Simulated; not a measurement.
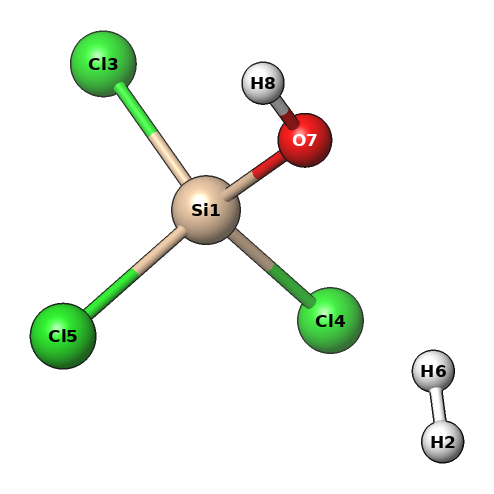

Numbered structure. The computed structure is the end point of a PBE0-D4/def2-TZVP optimisation. No frequency run is at hand to confirm it as a minimum.

What are the angles Cl3–Si1–Cl4, Cl3–Si1–Cl5, Cl3–Si1–O7, Cl4–Si1–Cl5, Cl4–Si1–O7, Cl5–Si1–O7, Si1–O7–H8?

```json
{"angle": "Cl3–Si1–Cl4", "degrees": "110.0"}
{"angle": "Cl3–Si1–Cl5", "degrees": "107.9"}
{"angle": "Cl3–Si1–O7", "degrees": "111.2"}
{"angle": "Cl4–Si1–Cl5", "degrees": "110.0"}
{"angle": "Cl4–Si1–O7", "degrees": "106.5"}
{"angle": "Cl5–Si1–O7", "degrees": "111.2"}
{"angle": "Si1–O7–H8", "degrees": "118.3"}
```

The PBE0-D4/def2-TZVP run behind this (8 atoms in its input) took 55 s on 8 threads of AMD EPYC 7B13. The host was shared, so the time is rough. The program was a development build.
